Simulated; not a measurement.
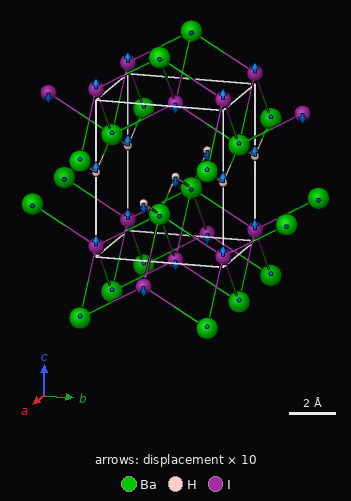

This is a relaxation of crystalline BaHI (built on the AlClO-59 type type). The starting structure is drawn; blue arrows show the displacements (the part carried along by the change of the cell is left out), 10 times their true length.

A ball-and-stick model of the cell of the calculation, seen slightly off an axis.

All numbers below come from DFT, r2SCAN+rVV10, plane waves, PAW.

Input
```yaml
crystal:
  lattice:
    - [4.694097988, 0.0, 0.0]
    - [0.0, 5.874528252, 0.0]
    - [0.0, 0.0, 7.1657878138]
  atoms:
    - { symbol: Ba, position: [0.5, 0.0, 0.6953960601] }
    - { symbol: Ba, position: [0.0, 0.5, 0.3046039399] }
    - { symbol: H, position: [0.0, 0.0, 0.5397402692] }
    - { symbol: H, position: [0.5, 0.5, 0.4602597308] }
    - { symbol: I, position: [0.5, 0.5, 0.9294910769] }
    - { symbol: I, position: [0.0, 0.0, 0.0705089231] }
kpoints:
  mp_grid: { grid: [6, 4, 4] }
hamiltonian:
  xc: r2scan
  dispersion: rvv10
scf:
  occupations: { method: fermi_dirac, width: 0.03 }
relax:
  f_tol: 0.01
  cell: {}
  max_steps: 120
```

Launched with:
```bash
dft run input.yaml --threads 2 --pin off --max-ram 2211MiB --backend cpu --events-out ev --progress --plain --runs-dir out
```

> What happened in the run?

After 4 accepted moves (5 points after the start) the energy has fallen by 3.8 meV per atom. Largest force component: 0.12 eV/Å at the start, 0.0038 eV/Å at the end. The pressure goes from 0.86 to 0.00 GPa. The SCF was repeated once at an unchanged geometry on a basis and grid sized afresh for the cell, which shifted the energy by 0.1 meV per atom at most. The largest moves relative to the cell, 0.054 Å, are those of H3 and H4. H3 goes along +c. By element the largest moves are H 0.054 Å, I 0.053 Å, Ba 0.023 Å. Cell: a 4.694 → 4.706 Å (+0.3 %), b 5.875 → 6.029 Å (+2.6 %), c 7.166 → 7.236 Å (+1.0 %). Volume +3.9 %. Among the contacts that change: Ba1–I6 3.568 → 3.615 Å, Ba1–I5 3.383 → 3.422 Å. Among the angles between lasting bonds that change: I5–Ba1–I5 120.5° → 123.5°, Ba2–I6–Ba2 120.5° → 123.5°. The space group stays Pmmn (No. 59). The run took 86 s on 2 threads of Intel(R) Xeon(R) 6975P-C (Granite Rapids) (shared host), peak memory 1.2 GiB.
